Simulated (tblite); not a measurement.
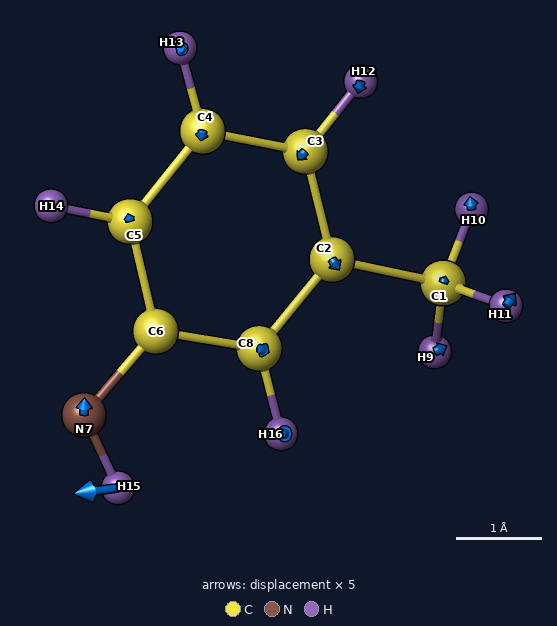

This is a relaxation of C7H8N (multiplicity 2). The starting structure is drawn; blue arrows show the displacements, 5 times their true length. The two geometries are superimposed by the best rigid fit.

Style: ball-and-stick. Shown at a tilt.

Method: GFN2-xTB geometry optimisation, gas phase (tblite). 

Atoms of which element are displaced furthest, and by how much?

Answer. Hydrogen: up to 0.12 Å, against 0.04 Å for nitrogen.

What did the optimiser do to the structure, and how much energy did it gain?

Answer. Over 27 geometry steps the energy falls by 12.2 kJ/mol. The largest move after the best rigid fit is that of H15, 0.12 Å. By element the largest moves are H 0.12 Å, N 0.04 Å, C 0.03 Å. Some distances before and after: C5–C6 1.396 → 1.431 Å, C6–N7 1.338 → 1.306 Å, C2–C8 1.397 → 1.374 Å, C6–C8 1.411 → 1.433 Å. Among the angles between lasting bonds that change: C6–N7–H15 108.1° → 113.4°, C4–C5–H14 119.4° → 122.1°, C2–C3–H12 121.6° → 119.3°.

The GFN2-xTB geometry optimisation behind this (16 atoms in its input) took 0.31 s of wall time on one thread of Intel Xeon Platinum 8259CL, with a peak memory of 0.18 GiB. The host was shared, so the time is rough.
